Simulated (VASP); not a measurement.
## BN (Qingsongite): excitons from the Bethe-Salpeter equation

What does the electron-hole attraction do to the spectrum of BN (Qingsongite)? The cell is of the zinc-blende type, one of the forms listed for this formula. The start is a cell from a database of measured crystal structures.

Main program and level: VASP 6.6.1; PBE; plane waves and PAW (N_GW, B_GW), in the first sound run; inputs show where later runs differ.

**1. Set-up**

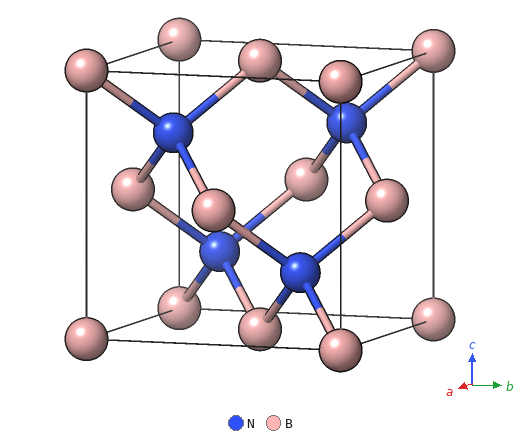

The starting structure, seen slightly off an axis (nitrogen blue, boron pink). This picture shows the conventional cell, with its axes. Bonds to atoms that aren't drawn are left out. Some periodic images of atoms are drawn too.

**2. Ground state**

The orbitals come from a self-consistent PBE run with a tight EDIFF and a narrow smearing. KPOINTS_OPT adds the bands along a path, which shows whether the mesh holds the band edges.

INCAR reads:

```
SYSTEM = BN
PREC = Accurate
ENCUT = 450
EDIFF = 1E-08
NELM = 100
ISMEAR = 0
SIGMA = 0.01
LREAL = .FALSE.
ALGO = Normal
GGA = PE
NBANDS = 10
LORBIT = 11
LWAVE = .TRUE.
LCHARG = .FALSE.
KPAR = 8
```

POSCAR reads:

```
BN
1.0
    0.0000000000      1.8075000000      1.8075000000
    1.8075000000      0.0000000000      1.8075000000
    1.8075000000      1.8075000000      0.0000000000
N B
1 1
Direct
    0.7500000000      0.7500000000      0.7500000000
    0.0000000000      0.0000000000      0.0000000000
```

KPOINTS reads:

```
Automatic mesh
0
Gamma
8 8 8
0 0 0
```

KPOINTS_OPT reads:

```
Line mode
12
Line-mode
Reciprocal
  0.00000000   0.00000000   0.00000000 GAMMA
  0.50000000   0.00000000   0.50000000 X

  0.50000000   0.00000000   0.50000000 X
  0.50000000   0.25000000   0.75000000 W

  0.50000000   0.25000000   0.75000000 W
  0.37500000   0.37500000   0.75000000 K

  0.37500000   0.37500000   0.75000000 K
  0.00000000   0.00000000   0.00000000 GAMMA

  0.00000000   0.00000000   0.00000000 GAMMA
  0.50000000   0.50000000   0.50000000 L

  0.50000000   0.50000000   0.50000000 L
  0.62500000   0.25000000   0.62500000 U

  0.62500000   0.25000000   0.62500000 U
  0.50000000   0.25000000   0.75000000 W

  0.50000000   0.25000000   0.75000000 W
  0.50000000   0.50000000   0.50000000 L

  0.50000000   0.50000000   0.50000000 L
  0.37500000   0.37500000   0.75000000 K

  0.62500000   0.25000000   0.62500000 U
  0.50000000   0.00000000   0.50000000 X
```

PAW data sets: N_GW and B_GW (PBE family, release 64).

Run with:

```bash
> mpirun -np 8 vasp_std
```

Output:

```text
[banner, memory and clock lines left out]
running    8 mpi-ranks, on    1 nodes
 distrk:  each k-point on    1 cores,    8 groups
 distr:  one band on    1 cores,    1 groups

 POSCAR found type information on POSCAR N B
 POSCAR found :  2 types and       2 ions
|                                                                             |
|           W    W    AA    RRRRR   N    N  II  N    N   GGGG   !!!           |
|           W    W   A  A   R    R  NN   N  II  NN   N  G    G  !!!           |
|           W    W  A    A  R    R  N N  N  II  N N  N  G       !!!           |
|           W WW W  AAAAAA  RRRRR   N  N N  II  N  N N  G  GGG   !            |
|           WW  WW  A    A  R   R   N   NN  II  N   NN  G    G                |
|           W    W  A    A  R    R  N    N  II  N    N   GGGG   !!!           |
|                                                                             |
|     For optimal performance we recommend to set                             |
|       NCORE = 2 up to number-of-cores-per-socket                            |
|     NCORE specifies how many cores store one orbital (NPAR=cpu/NCORE).      |
|     This setting can greatly improve the performance of VASP for DFT.       |
|     The default, NCORE=1 might be grossly inefficient on modern             |
|     multi-core architectures or massively parallel machines. Do your        |
|     Unfortunately you need to use the default for GW and RPA                |
|     calculations (for HF NCORE is supported but not extensively tested      |
|     yet).                                                                   |
|                                                                             |

 LDA part: xc-table for (Slater+PW92), standard interpolation
 POSCAR, INCAR and KPOINTS ok, starting setup
 FFT: planning ... GRIDC
 FFT: planning ... GRID_SOFT
 FFT: planning ... GRID
 WAVECAR not read
 entering main loop
       N       E                     dE             d eps       ncg     rms          rms(c)
DAV:   1     0.248311997435E+02    0.24831E+02   -0.47946E+03   604   0.792E+02
DAV:   2    -0.174185307079E+02   -0.42250E+02   -0.38754E+02   698   0.233E+02
DAV:   3    -0.183788223001E+02   -0.96029E+00   -0.95764E+00   690   0.296E+01
DAV:   4    -0.183832673975E+02   -0.44451E-02   -0.44442E-02   694   0.233E+00
DAV:   5    -0.183832940394E+02   -0.26642E-04   -0.26641E-04   732   0.164E-01    0.604E+00
DAV:   6    -0.175381001719E+02    0.84519E+00   -0.28544E+00   812   0.142E+01    0.229E+00
DAV:   7    -0.174606375021E+02    0.77463E-01   -0.87268E-02   814   0.308E+00    0.118E+00
DAV:   8    -0.174464870485E+02    0.14150E-01   -0.38512E-02   836   0.197E+00    0.142E-01
DAV:   9    -0.174469016609E+02   -0.41461E-03   -0.10617E-03   650   0.312E-01    0.385E-02
DAV:  10    -0.174469029689E+02   -0.13080E-05   -0.90033E-05   696   0.104E-01    0.937E-03
DAV:  11    -0.174469074635E+02   -0.44946E-05   -0.71582E-06   674   0.260E-02    0.375E-03
DAV:  12    -0.174469073133E+02    0.15022E-06   -0.87395E-07   768   0.970E-03    0.461E-04
DAV:  13    -0.174469073640E+02   -0.50752E-07   -0.26806E-08   674   0.157E-03    0.748E-05
DAV:  14    -0.174469073772E+02   -0.13210E-07   -0.91227E-10   410   0.313E-04    0.303E-05
DAV:  15    -0.174469073762E+02    0.98100E-09   -0.79406E-11   366   0.141E-04
   1 F= -.17446907E+02 E0= -.17446907E+02  d E =-.202802E-66
 Start KPOINTS_OPT (optional k-point list driver)
k-point batch [1-29\120]
       N       E                     dE             ncg
DAV:   1     0.112746825542E+04   -0.94287E+04      580
DAV:   2    -0.848582127747E+02   -0.12123E+04      740
DAV:   3    -0.108358713520E+03   -0.23501E+02      748
DAV:   4    -0.108453192379E+03   -0.94479E-01      666
DAV:   5    -0.108453642744E+03   -0.45036E-03      706
DAV:   6    -0.108453645999E+03   -0.32550E-05      702
DAV:   7    -0.108453646026E+03   -0.26354E-07      718
DAV:   8    -0.108453646026E+03   -0.70912E-11      694
[...]
k-point batch [117-120\120]
       N       E                     dE             ncg
DAV:   1     0.981522066877E+04   -0.15542E+04       80
DAV:   2     0.966033923756E+04   -0.15488E+03       88
DAV:   3     0.965782800869E+04   -0.25112E+01      112
DAV:   4     0.965782070021E+04   -0.73085E-02       90
DAV:   5     0.965782066247E+04   -0.37746E-04      108
DAV:   6     0.965782066236E+04   -0.10920E-06      102
DAV:   7     0.965782066236E+04    0.17644E-09      108
 writing wavefunctions
```

The job ended after 2.6 s (8 MPI ranks of Intel Xeon 6975P-C (Granite Rapids), shared host; peak memory 0.84 GiB; 12 s of CPU time).

Lines that name or quote the potential files are left out of all logs, and their timing lines are given in words.

From OUTCAR (step 2):

```text
ion  position               nearest neighbor table
   1  0.750  0.750  0.750-   2 1.57   2 1.57   2 1.57   2 1.57
   2  0.000  0.000  0.000-   1 1.57   1 1.57   1 1.57   1 1.57

  LATTYP: Found a face centered cubic cell.
 ALAT       =     3.6150000000

 Subroutine GETGRP returns: Found 24 space group operations
 (whereof 24 operations were pure point group operations)

The static configuration has the point symmetry T_d .

 Found     29 irreducible k-points:

   k-points           NKPTS =     29   k-points in BZ     NKDIM =     29   number of bands    NBANDS=     10

   dimension x,y,z NGX =    18 NGY =   18 NGZ =   18
   dimension x,y,z NGXF=    36 NGYF=   36 NGZF=   36

   ENCUT  =  450.0 eV  33.07 Ry    5.75 a.u.   4.42  4.42  4.42*2*pi/ulx,y,z

   NELECT =       8.0000    total number of electrons

 k-points in reciprocal lattice and weights: Automatic mesh
   0.00000000  0.00000000  0.00000000       0.002
   0.12500000  0.00000000  0.00000000       0.016
   0.25000000  0.00000000  0.00000000       0.016
   0.37500000  0.00000000  0.00000000       0.016
   0.50000000  0.00000000  0.00000000       0.008
   0.12500000  0.12500000  0.00000000       0.012
   0.25000000  0.12500000  0.00000000       0.047
   0.37500000  0.12500000  0.00000000       0.047
   0.50000000  0.12500000  0.00000000       0.047
[...]
-0.37500000  0.50000000  0.12500000       0.023
  -0.25000000  0.50000000  0.25000000       0.012

 average (electrostatic) potential at core
       1 -59.3488       2 -24.4181

 E-fermi :   7.5830

 k-point     1 :       0.0000    0.0000    0.0000
  band No.  band energies     occupation
      1     -12.7713      2.00000
      2       7.4633      2.00000
      3       7.4633      2.00000
      4       7.4633      2.00000
      5      16.2832      0.00000
      6      16.2832      0.00000
      7      16.2832      0.00000
      8      17.8049      0.00000
      9      32.2092      0.00000
    ...

 k-point     2 :       0.1250    0.0000    0.0000
  band No.  band energies     occupation
      1     -12.3931      2.00000
      2       5.5852      2.00000
      3       7.0805      2.00000
      4       7.0805      2.00000
      5      16.6509      0.00000
      6      16.8541      0.00000
      7      16.8541      0.00000
      8      18.9896      0.00000
      9      31.7671      0.00000
    ...

 k-point     3 :       0.2500    0.0000    0.0000
  band No.  band energies     occupation
      1     -11.2935      2.00000
      2       1.9847      2.00000
      3       6.3339      2.00000
      4       6.3339      2.00000
      5      17.1066      0.00000
      6      17.8045      0.00000
      7      17.8045      0.00000
      8      21.0348      0.00000
      9      30.9176      0.00000
    ...

  Total       -0.0477013     -0.0477013     -0.0477013      0.0000000      0.0000000      0.0000000
  in kB       -6.4710709     -6.4710709     -6.4710709      0.0000000      0.0000000      0.0000000
  external PRESSURE =      -6.4710709 kB  Pullay stress =       0.0000000 kB

  energy-cutoff  :      450.00
  volume of cell :       11.81
      direct lattice vectors                 reciprocal lattice vectors
     0.000000000  1.807500000  1.807500000    -0.276625173  0.276625173  0.276625173
     1.807500000  0.000000000  1.807500000     0.276625173 -0.276625173  0.276625173
     1.807500000  1.807500000  0.000000000     0.276625173  0.276625173 -0.276625173

 POSITION                                       TOTAL-FORCE (eV/Angst)
 -----------------------------------------------------------------------------------
      2.71125      2.71125      2.71125         0.000000      0.000000     -0.000000
      0.00000      0.00000      0.00000        -0.000000     -0.000000      0.000000
 -----------------------------------------------------------------------------------
    total drift:                               -0.000001     -0.000001     -0.000001

  FREE ENERGIE OF THE ION-ELECTRON SYSTEM (eV)
  ---------------------------------------------------
  free  energy   TOTEN  =       -17.4469073762 eV

  energy  without entropy=      -17.4469073762  energy(sigma->0) =      -17.44690738

 total charge
# of ion       s       p       d       tot
------------------------------------------
    1        1.177   2.687   0.000   3.864
    2        0.641   1.257   0.000   1.898
--------------------------------------------------
tot          1.819   3.944   0.000   5.762

[... 3 further parts left out ...]
```

This step gave:

* free energy (TOTEN): -17.45 eV
* Fermi energy: 7.583 eV
* pressure: -0.6471 GPa
* least gap on mesh and path: 4.460 eV
* least direct gap on mesh and path: 8.820 eV

The highest empty bands on the path are converged less tightly, to about 0.1 eV. The electronic bands at the labelled points (eV, zero at the valence-band top; v1 is the highest filled band, c1 the lowest empty one):

```tsv
point	v3	v2	v1	c1	c2	c3	c4
Γ	0.00	0.00	0.00	8.82	8.82	8.82	10.34
X	-8.92	-4.91	-4.91	4.46	9.23	17.93	17.93
W	-7.59	-6.96	-6.51	9.60	13.31	14.51	14.65
K	-8.13	-7.66	-4.07	6.91	12.87	15.83	16.69
Γ	0.00	0.00	0.00	8.82	8.82	8.82	10.34
L	-10.69	-1.94	-1.94	10.14	10.71	10.71	15.26
U	-8.13	-7.66	-4.07	6.91	12.87	15.83	16.69
W	-7.59	-6.96	-6.51	9.60	13.31	14.51	14.65
L	-10.69	-1.94	-1.94	10.14	10.71	10.71	15.26
K	-8.13	-7.66	-4.07	6.91	12.87	15.83	16.69
jump to U	-8.13	-7.66	-4.07	6.91	12.87	15.83	16.69
X	-8.92	-4.91	-4.91	4.46	9.23	17.93	17.93
```

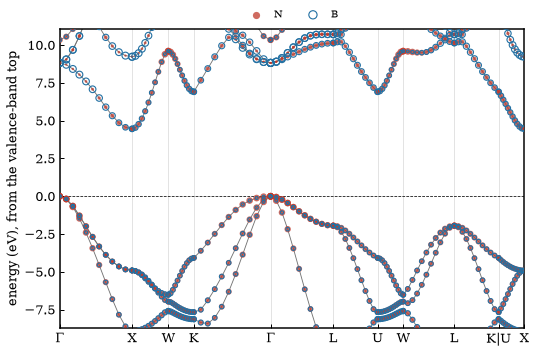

Electronic bands along the path; dots are coloured as in the legend, and their area grows with the weight.

The cell has a gap of 4.46 eV on mesh and path.

**3. Empty bands**

The next step needs empty bands that the ground-state run didn't converge, so the Hamiltonian is diagonalised exactly for NBANDS bands, in a single step. LOPTICS writes the k-derivatives of the orbitals (WAVEDER), which give the long-wavelength limit of the screening.

INCAR reads:

```
SYSTEM = BN
PREC = Accurate
ENCUT = 450
ISMEAR = 0
SIGMA = 0.01
LREAL = .FALSE.
GGA = PE
NBANDS = 32
ALGO = Exact
NELM = 1
LWAVE = .TRUE.
LCHARG = .FALSE.
LOPTICS = .TRUE.
NEDOS = 1000
CSHIFT = 0.1
```

POSCAR is that of step 2.

KPOINTS is that of step 2.

Run with:

```bash
> mpirun -np 8 vasp_std
```

Output:

```text
[banner, memory and clock lines left out]
running    8 mpi-ranks, on    1 nodes
 distrk:  each k-point on    8 cores,    1 groups
 distr:  one band on    1 cores,    8 groups

 POSCAR found type information on POSCAR N B
 POSCAR found :  2 types and       2 ions
 [... a notice as in an earlier step ...]

 LDA part: xc-table for (Slater+PW92), standard interpolation
 found WAVECAR, reading the header
  number of bands has changed, file:    10 present:    32
  trying to continue reading WAVECAR, but it might fail
 POSCAR, INCAR and KPOINTS ok, starting setup
 FFT: planning ... GRIDC
 FFT: planning ... GRID_SOFT
 FFT: planning ... GRID
 reading WAVECAR
 random initialization beyond band           10
 the WAVECAR file was read successfully
 initial charge from wavefunction
 entering main loop
       N       E                     dE             d eps       ncg     rms          rms(c)
DIA:   1    -0.174469073757E+02   -0.17447E+02    0.00000E+00     0   0.000E+00
   1 F= -.17446907E+02 E0= -.17446907E+02  d E =-.185289E-19
 writing wavefunctions
 optical routines
 imaginary and real dielectric function
 recalculating local potential from charge density
 direction            1
 direction            2
 direction            3
```

Elapsed: 2.2 s, on 8 MPI ranks; peak memory 0.81 GiB.

OUTCAR, selected parts (step 3):

```text
The static configuration has the point symmetry T_d .

 Found     29 irreducible k-points:

   k-points           NKPTS =     29   k-points in BZ     NKDIM =     29   number of bands    NBANDS=     32

   NELECT =       8.0000    total number of electrons

 E-fermi :   7.5225

 k-point     2 :       0.1250    0.0000    0.0000
  band No.  band energies     occupation
      1     -12.3931      2.00000
      2       5.5852      2.00000
      3       7.0805      2.00000
      4       7.0805      2.00000
      5      16.6509      0.00000
      6      16.8541      0.00000
      7      16.8541      0.00000
      8      18.9896      0.00000
      9      31.7648      0.00000
    ...

 k-point     3 :       0.2500    0.0000    0.0000
  band No.  band energies     occupation
      1     -11.2935      2.00000
      2       1.9847      2.00000
      3       6.3339      2.00000
      4       6.3339      2.00000
      5      17.1066      0.00000
      6      17.8045      0.00000
      7      17.8045      0.00000
      8      21.0348      0.00000
      9      30.9167      0.00000
    ...

  Total       -0.0476874     -0.0476874     -0.0476874      0.0000000     -0.0000000     -0.0000000
  in kB       -6.4691817     -6.4691817     -6.4691817      0.0000000     -0.0000000     -0.0000000
  external PRESSURE =      -6.4691817 kB  Pullay stress =       0.0000000 kB

 POSITION                                       TOTAL-FORCE (eV/Angst)
 -----------------------------------------------------------------------------------
      2.71125      2.71125      2.71125         0.000000      0.000000      0.000000
      0.00000      0.00000      0.00000        -0.000000     -0.000000     -0.000000
 -----------------------------------------------------------------------------------
    total drift:                               -0.000001     -0.000001     -0.000001

  FREE ENERGIE OF THE ION-ELECTRON SYSTEM (eV)
  ---------------------------------------------------
  free  energy   TOTEN  =       -17.4469073757 eV

  energy  without entropy=      -17.4469073757  energy(sigma->0) =      -17.44690738

 plasma frequency squared (from intraband transitions) (eV^2)
  --------------------------------------------------------------------------------------
       0.000       0.000       0.000
       0.000       0.000      -0.000
       0.000      -0.000       0.000

[... 12 parts as in an earlier step ...]
```

WAVECAR now holds 32 bands for 8 electrons. Its independent-particle dielectric tensor has xx, yy, zz = 4.7, 4.7, 4.7 on this mesh, which isn't tested for convergence in mesh or bands and lacks local fields.

(Part 1 of 3 ends here.)

[Lines on the potential files, build, host, timing and source positions are cut from VASP's logs without a mark.]

[Logs are printed without paths, hosts, clocks, repeated set-up lines and the standing remarks that a program may print on its own settings, such as how far it seeks lower states.]

[Hosts, paths, dates, database ids (printed as entryN), source tags and the programs' standing remarks are cut or masked in the printed files.]

[Pressures printed for these runs are not shown converged in the cutoff: they can be off by several GPa and have the wrong sign.]

[In band tables of VASP the shares of atoms and orbitals are scaled to a sum of 1 inside the atoms' spheres.]
